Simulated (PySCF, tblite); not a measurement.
# C₂H₁₄AsNSi₃: geometry, infrared bands and NMR shifts

What infrared bands and NMR shifts should C₂H₁₄AsNSi₃ (`CN(C)[SiH2][SiH2][SiH2][AsH2]`) show?

Programs: tblite 0.8.0 and PySCF 2.14.0, with density-fitted response routines of our own. Each step states its level of theory. These are calculated values for one molecule in the gas phase, unless marked as measured. Atoms count from 0, in the outputs and in this text.

### 1 The molecule as given

21 atoms, charge 0, multiplicity 1; geometry from: force field or distance geometry start.

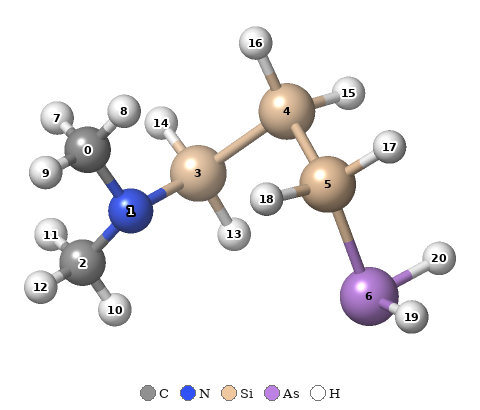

The starting geometry (carbon grey, nitrogen blue, silicon light orange, arsenic purple, hydrogen white), atoms numbered.

### 2 Optimising the geometry with GFN2-xTB

Job settings and geometry (Å):

```
{"job": {"kind": "relax", "xc": "GFN2-xTB", "basis": "xTB"}, "charge": 0, "multiplicity": 1}
C     -2.291000    -0.468200    -0.446300
N     -1.364200     0.572600    -0.003800
C     -2.087000     1.726000     0.521400
Si    -0.307800    -0.089500     1.307900
Si     1.110500    -1.596100     0.469300
Si     2.087600    -0.694700    -1.330100
As     3.125800     1.292200    -0.713100
H     -2.942800    -0.814600     0.391100
H     -1.740300    -1.332800    -0.868900
H     -2.948400    -0.065900    -1.252800
H     -1.389300     2.523300     0.831000
H     -2.748300     1.451500     1.382400
H     -2.737000     2.162400    -0.274900
H      0.485500     0.993300     1.906400
H     -1.134400    -0.715700     2.362700
H      2.124400    -1.940700     1.478800
H      0.374400    -2.796600     0.061300
H      3.092200    -1.633600    -1.863500
H      1.072000    -0.412000    -2.343100
H      3.971400     1.325900    -2.020800
H      4.237700     0.530000     0.078100
```

Command:

```
$ OMP_NUM_THREADS=1 python probes_run.py task.json out
```

The driver reads the jobs from task.json and runs them one after another.

Log:

```text
step      E/eV     max force
  0    -595.14097    1.715
  1    -595.26358    1.038
  2    -595.35066    0.600
  3    -595.38328    0.572
  4    -595.43959    0.499
  5    -595.48599    0.552
  6    -595.54045    0.389
  7    -595.56686    0.334
  8    -595.58756    0.388
  9    -595.60222    0.400
 10    -595.61663    0.369
 11    -595.63101    0.313
 12    -595.64155    0.234
 13    -595.64825    0.176
 14    -595.65337    0.180
 15    -595.65775    0.181
 16    -595.66169    0.150
 17    -595.66556    0.136
 18    -595.66974    0.189
 19    -595.67407    0.219
 20    -595.67804    0.201
 21    -595.68167    0.186
 22    -595.68524    0.131
 23    -595.68839    0.130
 24    -595.69078    0.114
 25    -595.69249    0.093
 26    -595.69380    0.084
 27    -595.69524    0.112
 28    -595.69698    0.103
 29    -595.69879    0.097
 30    -595.70041    0.101
 31    -595.70180    0.093
 32    -595.70307    0.087
 33    -595.70432    0.077
 34    -595.70564    0.081
 35    -595.70710    0.086
 36    -595.70871    0.085
 37    -595.71045    0.089
 38    -595.71239    0.105
 39    -595.71457    0.117
 40    -595.71664    0.105
 41    -595.71825    0.081
 42    -595.71947    0.072
 43    -595.72041    0.070
 44    -595.72114    0.098
 45    -595.72202    0.093
 46    -595.72296    0.052
 47    -595.72419    0.100
 48    -595.72509    0.104
 49    -595.72620    0.090
 50    -595.72674    0.056
 51    -595.72704    0.043
 52    -595.72729    0.046
 53    -595.72757    0.043
 54    -595.72778    0.036
 55    -595.72791    0.025
 56    -595.72800    0.028
 57    -595.72810    0.028
 58    -595.72825    0.029
 59    -595.72835    0.023
 60    -595.72845    0.020
 61    -595.72853    0.026
 62    -595.72864    0.027
 63    -595.72877    0.032
 64    -595.72891    0.027
 65    -595.72901    0.023
 66    -595.72910    0.022
 67    -595.72922    0.030
 68    -595.72941    0.043
 69    -595.72966    0.042
 70    -595.72991    0.038
 71    -595.73009    0.031
 72    -595.73023    0.035
 73    -595.73040    0.044
 74    -595.73064    0.043
 75    -595.73091    0.039
 76    -595.73114    0.036
 77    -595.73134    0.036
 78    -595.73160    0.038
 79    -595.73196    0.051
 80    -595.73243    0.059
 81    -595.73292    0.051
 82    -595.73339    0.045
 83    -595.73384    0.050
 84    -595.73428    0.051
 85    -595.73470    0.051
 86    -595.73509    0.037
 87    -595.73545    0.051
 88    -595.73573    0.067
 89    -595.73608    0.057
 90    -595.73641    0.047
 91    -595.73676    0.044
 92    -595.73719    0.052
 93    -595.73777    0.065
 94    -595.73841    0.090
 95    -595.73933    0.088
 96    -595.74031    0.058
 97    -595.74107    0.045
 98    -595.74146    0.042
 99    -595.74167    0.074
100    -595.74194    0.045
101    -595.74229    0.045
102    -595.74311    0.056
103    -595.74356    0.072
104    -595.74422    0.080
105    -595.74489    0.072
106    -595.74585    0.064
107    -595.74674    0.052
108    -595.74718    0.063
109    -595.74768    0.064
110    -595.74808    0.057
111    -595.74889    0.046
112    -595.74929    0.067
113    -595.75040    0.082
114    -595.75147    0.072
115    -595.75216    0.096
116    -595.75274    0.125
117    -595.75350    0.059
118    -595.75410    0.056
119    -595.75566    0.105
120    -595.75741    0.127
121    -595.75937    0.194
122    -595.76107    0.118
123    -595.76378    0.110
124    -595.76607    0.095
125    -595.76817    0.082
126    -595.77107    0.119
127    -595.77382    0.135
128    -595.77568    0.121
129    -595.77752    0.110
130    -595.77964    0.115
131    -595.78345    0.114
132    -595.78660    0.101
133    -595.79048    0.105
134    -595.79351    0.142
135    -595.79637    0.125
136    -595.79907    0.122
137    -595.80222    0.151
138    -595.80498    0.146
139    -595.80769    0.115
140    -595.80936    0.123
141    -595.81224    0.127
142    -595.81548    0.136
143    -595.81792    0.161
144    -595.82088    0.125
145    -595.82452    0.107
146    -595.82792    0.107
147    -595.83214    0.122
148    -595.83597    0.091
149    -595.83894    0.089
150    -595.84128    0.127
151    -595.84344    0.110
152    -595.84656    0.114
153    -595.84945    0.119
154    -595.85121    0.194
155    -595.85367    0.128
156    -595.85653    0.081
157    -595.85855    0.095
158    -595.86006    0.102
159    -595.86103    0.078
160    -595.86191    0.054
161    -595.86272    0.064
162    -595.86357    0.075
163    -595.86425    0.060
164    -595.86477    0.045
165    -595.86516    0.044
166    -595.86546    0.046
167    -595.86565    0.030
168    -595.86582    0.027
169    -595.86601    0.032
170    -595.86626    0.053
171    -595.86651    0.052
172    -595.86670    0.031
173    -595.86684    0.022
174    -595.86696    0.025
175    -595.86709    0.033
176    -595.86723    0.033
177    -595.86738    0.026
178    -595.86756    0.032
179    -595.86781    0.040
180    -595.86812    0.056
181    -595.86846    0.056
182    -595.86876    0.039
183    -595.86898    0.036
184    -595.86918    0.039
185    -595.86940    0.037
186    -595.86961    0.027
187    -595.86977    0.023
188    -595.86991    0.021
189    -595.87005    0.023
190    -595.87020    0.025
191    -595.87034    0.021
192    -595.87045    0.020
193    -595.87055    0.020
194    -595.87067    0.022
195    -595.87078    0.020
196    -595.87088    0.017
197    -595.87093    0.012
198    -595.87097    0.012
199    -595.87099    0.010
200    -595.87102    0.009
```

Relaxation path: (not every step is listed)

| step | energy from step 0 (eV) | largest force (eV/Å) |
| --- | --- | --- |
| 0 | 0.0000 | 1.7149 |
| 1 | -0.1226 | 1.0377 |
| 2 | -0.2097 | 0.6000 |
| 3 | -0.2423 | 0.5716 |
| 4 | -0.2986 | 0.4987 |
| 5 | -0.3450 | 0.5521 |
| 6 | -0.3995 | 0.3888 |
| 7 | -0.4259 | 0.3338 |
| 8 | -0.4466 | 0.3881 |
| 26 | -0.5528 | 0.0839 |
| 44 | -0.5802 | 0.0979 |
| 62 | -0.5877 | 0.0269 |
| 80 | -0.5915 | 0.0594 |
| 98 | -0.6005 | 0.0420 |
| 116 | -0.6118 | 0.1253 |
| 134 | -0.6525 | 0.1417 |
| 152 | -0.7056 | 0.1144 |
| 170 | -0.7253 | 0.0535 |
| 188 | -0.7289 | 0.0214 |
| 195 | -0.7298 | 0.0202 |
| 196 | -0.7299 | 0.0173 |
| 197 | -0.7300 | 0.0121 |
| 198 | -0.7300 | 0.0122 |
| 199 | -0.7300 | 0.0102 |
| 200 | -0.7301 | 0.0092 |

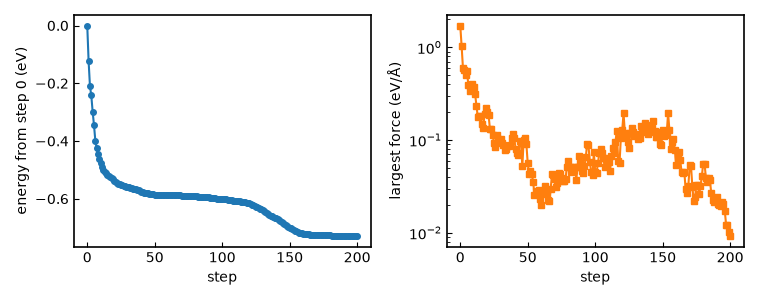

Energy and largest force along the relaxation.

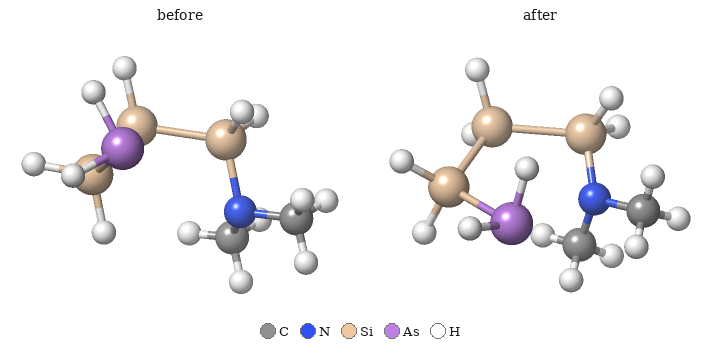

The geometry before (left) and after (right).

Close pairs (by a distance rule), those that changed most:

| bond | before (Å) | after (Å) | change (Å) |
| --- | --- | --- | --- |
| Si4–Si5 | 2.237 | 2.336 | +0.099 |
| Si3–Si4 | 2.233 | 2.313 | +0.080 |
| N1–Si3 | 1.810 | 1.746 | -0.064 |
| As6–H20 | 1.563 | 1.499 | -0.064 |
| As6–H19 | 1.558 | 1.511 | -0.046 |
| C2–H11 | 1.120 | 1.097 | -0.023 |
| C2–H12 | 1.117 | 1.095 | -0.022 |
| C0–H8 | 1.109 | 1.090 | -0.019 |

The next job starts from the end point, and lists it.

### 3 Vibrational analysis with GFN2-xTB

Job settings and geometry (Å):

```
{"job": {"kind": "ir", "xc": "GFN2-xTB", "basis": "xTB"}, "charge": 0, "multiplicity": 1}
C     -1.738184    -0.136526    -0.640774
N     -0.943156     0.507410     0.378521
C     -1.444167     1.832363     0.656960
Si    -0.368947    -0.487987     1.692869
Si     1.141219    -1.893462     0.647019
Si     1.898740    -0.990237    -1.370296
As     1.272745     1.245531    -1.526394
H     -2.791353    -0.221454    -0.343447
H     -1.354646    -1.136615    -0.840506
H     -1.693118     0.446514    -1.568534
H     -0.800858     2.316342     1.387671
H     -2.469473     1.814565     1.046643
H     -1.436402     2.425070    -0.263898
H      0.230773     0.482957     2.618701
H     -1.487386    -1.088823     2.450059
H      2.250037    -2.154276     1.579918
H      0.566006    -3.236256     0.451120
H      3.344337    -1.216361    -1.556414
H      1.294041    -1.703226    -2.517802
H      2.500707     1.605066    -2.330972
H      2.020165     1.606348    -0.277579
```

Log:

```text
mode    cm-1     km/mol
  1      40.4      0.18
  2      58.4      0.15
  3      74.4      1.48
  4      95.2      0.43
  5     106.3      1.29
  6     165.2      0.74
  7     190.4      0.14
  8     200.7      1.67
  9     225.3      0.33
 10     272.3      2.81
 11     294.9      7.86
 12     312.6     37.92
 13     346.8      6.05
 14     354.9      3.64
 15     389.1     10.41
 16     408.3     16.06
 17     428.9      9.07
 18     485.7     30.47
 19     520.9      3.55
 20     552.2     23.04
 21     574.2    669.88
 22     596.2     31.83
 23     614.3    110.45
 24     656.5     67.28
 25     671.4     36.13
 26     690.4     11.42
 27     721.6    440.49
 28     812.1    111.18
 29     825.2    369.73
 30     845.3    197.05
 31    1013.9     65.97
 32    1018.3    161.71
 33    1054.7      0.98
 34    1087.1      1.29
 35    1134.1     10.82
 36    1192.2     42.05
 37    1273.2     39.63
 38    1415.4      1.40
 39    1427.5      0.63
 40    1473.9      0.60
 41    1485.5      5.15
 42    1496.4      4.13
 43    1505.9      5.13
 44    1848.9    822.36
 45    1920.2    504.46
 46    2091.4    247.63
 47    2097.8    303.56
 48    2130.2    218.10
 49    2142.6    371.18
 50    2158.2    406.81
 51    2185.5    405.80
 52    2881.2     70.62
 53    2890.1     68.54
 54    2912.4     35.96
 55    2928.7     60.04
 56    2997.9     45.22
 57    3028.6     23.61
```

The strongest bands and the atoms that carry them (share of the mass-weighted mode):

| cm⁻¹ | km/mol | atoms |
| --- | --- | --- |
| 574 | 669.9 | H17 32 %, H15 24 %, H16 10 % |
| 722 | 440.5 | H13 37 %, Si3 19 %, H14 18 % |
| 825 | 369.7 | H18 35 %, H17 31 %, H14 10 % |
| 1849 | 822.4 | H19 98 % |
| 1920 | 504.5 | H20 98 % |
| 2143 | 371.2 | H16 76 %, H17 16 % |
| 2158 | 406.8 | H15 92 % |
| 2186 | 405.8 | H13 91 % |

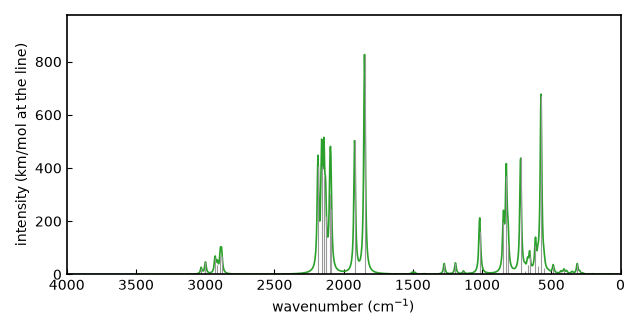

The infrared spectrum from these modes, unscaled. Lines are broadened to a width of 14 cm⁻¹ (Lorentzian).

### 4 NMR shieldings: PBE0/pcSseg-1

Same as in step 3 but for these lines:

```diff
@@ -1,2 +1,2 @@
-{"job": {"kind": "ir", "xc": "GFN2-xTB", "basis": "xTB"}, "charge": 0, "multiplicity": 1}
+{"job": {"kind": "nmr", "xc": "PBE0", "basis": "pcSseg-1"}, "charge": 0, "multiplicity": 1}
 C     -1.738184    -0.136526    -0.640774
```

Level: GIAO PBE0/pcSseg-1 NMR shielding, non-relativistic, gas phase.

Log:

```text
coarse grid: 76656 points
cycle   1  E = -3242.6127737880  dE = -5.207e-01  |g| = 7.358e-01  |ddm| = 4.086e+00
cycle   2  E = -3242.5982674711  dE =  1.451e-02  |g| = 6.145e-01  |ddm| = 9.243e-01
cycle   3  E = -3242.6456711519  dE = -4.740e-02  |g| = 2.038e-01  |ddm| = 7.296e-01
cycle   4  E = -3242.6544275679  dE = -8.756e-03  |g| = 4.798e-02  |ddm| = 2.177e-01
cycle   5  E = -3242.6547559999  dE = -3.284e-04  |g| = 8.320e-03  |ddm| = 4.464e-02
cycle   6  E = -3242.6547710516  dE = -1.505e-05  |g| = 1.684e-03  |ddm| = 1.066e-02
cycle   7  E = -3242.6547717816  dE = -7.300e-07  |g| = 3.415e-04  |ddm| = 2.381e-03
final grid: 157472 points
cycle   8  E = -3242.6548316037  dE = -9.443e-08  |g| = 2.892e-04  |ddm| = 2.771e-03
cycle   9  E = -3242.6548315961  dE =  7.638e-09  |g| = 3.443e-04  |ddm| = 8.424e-04
cycle  10  E = -3242.6548316266  dE = -3.053e-08  |g| = 6.710e-05  |ddm| = 4.590e-04
cycle  11  E = -3242.6548316275  dE = -8.868e-10  |g| = 9.166e-06  |ddm| = 6.745e-05
converged SCF energy = -3242.6548316275

GIAO shielding tensors (ppm)
atom      isotropic    diamagn.    paramagn.     s11        s22        s33       span
  0 C      145.266     247.670    -102.404    122.287    132.300    181.212     58.925
  1 N      249.510     326.704     -77.194    228.920    247.602    272.008     43.088
  2 C      142.606     244.183    -101.576    118.449    124.540    184.830     66.381
  3 Si     379.530     882.068    -502.538    310.094    351.530    476.965    166.872
  4 Si     475.726     881.879    -406.153    446.505    475.845    504.829     58.324
  5 Si     442.159     880.307    -438.148    410.280    435.753    480.444     70.164
  6 As    1986.318    2878.395    -892.077   1860.215   1924.755   2173.984    313.769
  7 H       29.574      29.786      -0.212     25.199     26.665     36.857     11.658
  8 H       29.618      32.298      -2.680     25.363     29.264     34.228      8.865
  9 H       29.119      31.267      -2.148     24.327     29.274     33.756      9.429
 10 H       29.230      30.523      -1.294     25.187     26.667     35.836     10.649
 11 H       29.438      28.394       1.045     24.911     26.558     36.847     11.936
 12 H       29.124      29.957      -0.833     23.664     28.791     34.917     11.253
 13 H       27.021      31.425      -4.404     23.985     25.408     31.670      7.685
 14 H       26.718      29.789      -3.071     22.464     24.640     33.051     10.587
 15 H       28.321      29.784      -1.463     24.517     25.425     35.021     10.504
 16 H       28.102      29.761      -1.659     24.507     25.035     34.764     10.257
 17 H       27.269      28.747      -1.478     22.339     25.004     34.465     12.127
 18 H       27.626      29.149      -1.523     24.262     24.899     33.718      9.457
 19 H       29.625      29.310       0.315     21.386     23.408     44.079     22.693
 20 H       30.012      31.458      -1.446     22.766     26.218     41.052     18.286
```

Run time: 3.4 min. Hardware: 1 thread of Intel Xeon at 2.50GHz, shared host; peak memory 1.1 GiB.

Shifts follow as δ = σ(reference) − σ, with reference shieldings (ppm) from runs at the same level and on the same kind of geometry: 1H TMS 31.72, 13C TMS 186.9, 29Si TMS 349.2, 15N NH3 267.7, 75As AsH3 1989. The references are single molecules in the gas phase, so shifts against H2O, NH3, PH3, H3PO4 or CFCl3 are not on the usual liquid scales and can be off by tens of ppm. Shifts against hydride references such as AlH4− lie on their own scale. Atoms listed in one row are averaged.

| atoms | environment | σ (ppm) | δ (ppm) |
| --- | --- | --- | --- |
| C0, C2 | methyl carbon bonded to N | 143.9 | 43.0 |
| H13, H14 | hydrogen on a silicon bonded to N, Si | 26.87 | 4.85 |
| H17, H18 | hydrogen on a silicon bonded to As, Si | 27.45 | 4.27 |
| H15, H16 | hydrogen on a silicon bonded to 2 Si | 28.21 | 3.51 |
| H7, H8, H9, H10, H11, H12 | hydrogen on a methyl carbon bonded to N | 29.35 | 2.37 |
| H19, H20 | hydrogen on an arsenic bonded to Si | 29.82 | 1.90 |
| N1 | nitrogen bonded to 2 C, Si | 249.5 | 18.2 |
| Si3 | silicon bonded to N, Si, 2 H | 379.5 | -30.4 |
| Si5 | silicon bonded to As, Si, 2 H | 442.2 | -93.0 |
| Si4 | silicon bonded to 2 Si, 2 H | 475.7 | -126.6 |
| As6 | arsenic bonded to Si, 2 H | 1986 | 2 |

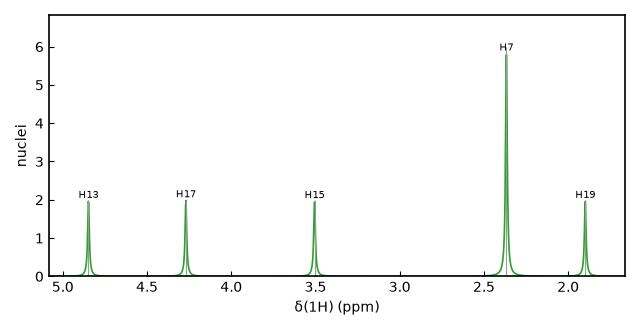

1H lines at the computed shifts, without couplings. Lines are broadened to a width of 0.01 ppm (Lorentzian).

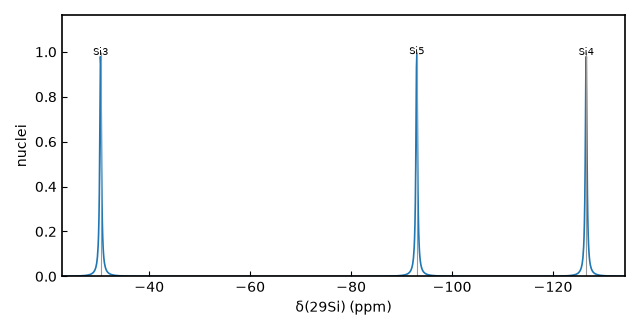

29Si lines at the computed shifts, without couplings. Lines are broadened to a width of 0.38 ppm (Lorentzian).

The run also stored atomic charges by several schemes (e):

| atoms | Mulliken | IAO | Hirshfeld | ESP fit |
| --- | --- | --- | --- | --- |
| C0, C2 | -0.09 | -0.30 | -0.07 | -0.24 |
| N1 | -0.80 | -0.50 | -0.17 | -0.08 |
| Si3 | 0.51 | 0.60 | 0.28 | 0.39 |
| Si4 | -0.09 | 0.12 | 0.14 | 0.00 |
| Si5 | 0.26 | 0.25 | 0.17 | 0.26 |
| As6 | -0.31 | -0.01 | 0.07 | -0.17 |

ESP fit charges:

C0 -0.24; N1 -0.08; C2 -0.24; Si3 0.39; Si4 0.00; Si5 0.26; As6 -0.17; H7 0.09; H8 0.09; H9 0.09; H10 0.10; H11 0.08; H12 0.08; H13 -0.11; H14 -0.12; H15 -0.05; H16 -0.05; H17 -0.09; H18 -0.07; H19 0.03; H20 0.02

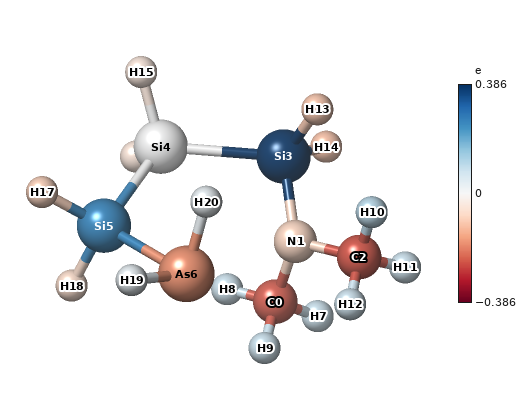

ESP fit charges, as colours on the atoms.

Mayer bond orders: C0–N1 0.96, N1–C2 0.96, N1–Si3 0.91, Si3–Si4 0.88, Si4–Si5 0.87, Si5–As6 0.95.

Orbitals, density, ELF and potential are computed afterwards from the orbital file.

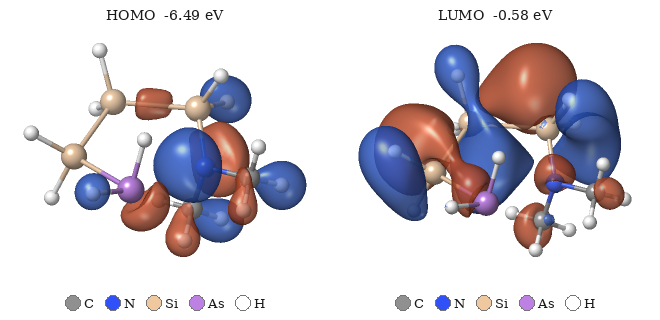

Frontier orbitals at PBE0/pcSseg-1; each surface holds 70 % of the orbital's density, blue and red mark the sign.

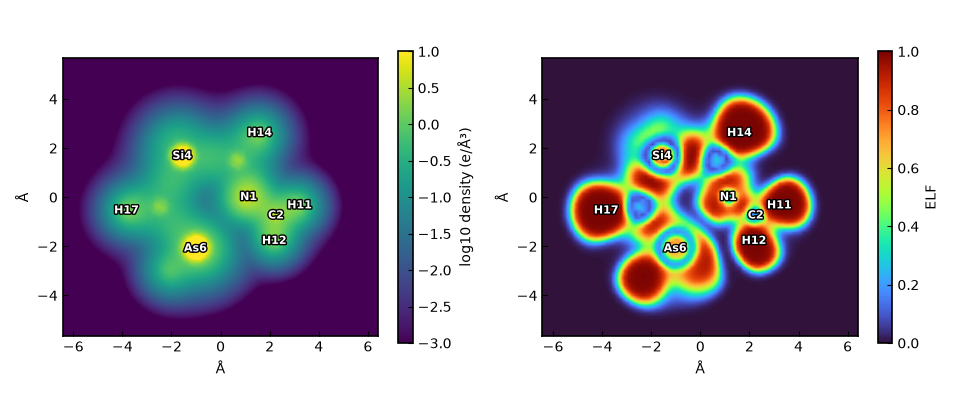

Density (left) and ELF (right) in a plane through or near 8 of the atoms.

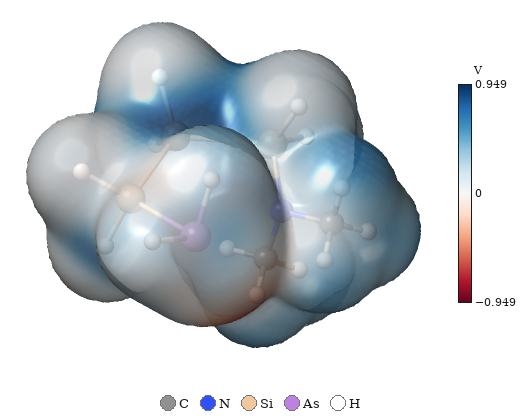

The potential that a unit positive charge feels on the 0.002 e/bohr³ surface, from -0.36 V near As6 to 0.95 V near H14.

### 5 Outcome

```
                                                               quantity                             value
                              strongest single infrared mode (GFN2-xTB)             1849 cm⁻¹, 822 km/mol
                                           zero-point energy (GFN2-xTB)                     90.5 kcal/mol
13C shifts against TMS (PBE0/pcSseg-1, means over atoms taken as alike)                          43.0 ppm
 1H shifts against TMS (PBE0/pcSseg-1, means over atoms taken as alike)  4.85, 4.27, 3.51, 2.37, 1.90 ppm
                                 15N shifts against NH3 (PBE0/pcSseg-1)                          18.2 ppm
                                29Si shifts against TMS (PBE0/pcSseg-1)          -30.4, -93.0, -126.6 ppm
                               75As shifts against AsH3 (PBE0/pcSseg-1)                             2 ppm
                                  surface potential, least and greatest                -0.36 V and 0.95 V
```

What this shows: Over 200 steps the energy fell by 0.730 eV; of the close pairs, Si4–Si5 changed most, 2.237 to 2.336 Å. All 57 modes are real, so the xTB geometry is a minimum. The strongest single mode, at 1849 cm⁻¹, moves mainly H19. Unscaled tight-binding wavenumbers are off by several per cent, some by more. Its intensities can rank the bands wrongly. At PBE0/pcSseg-1: The widest tensor belongs to As6: span 314 ppm, with a paramagnetic part of -892 ppm. By nearest atom (PBE0/pcSseg-1), the HOMO sits on N1 54 %; H7, H11, H14 about 6 % each and the LUMO on Si3, Si4 about 15 % each; Si5 10 %. Spin-orbit coupling is left out, which matters for shieldings and couplings at and beside the heavy atoms.
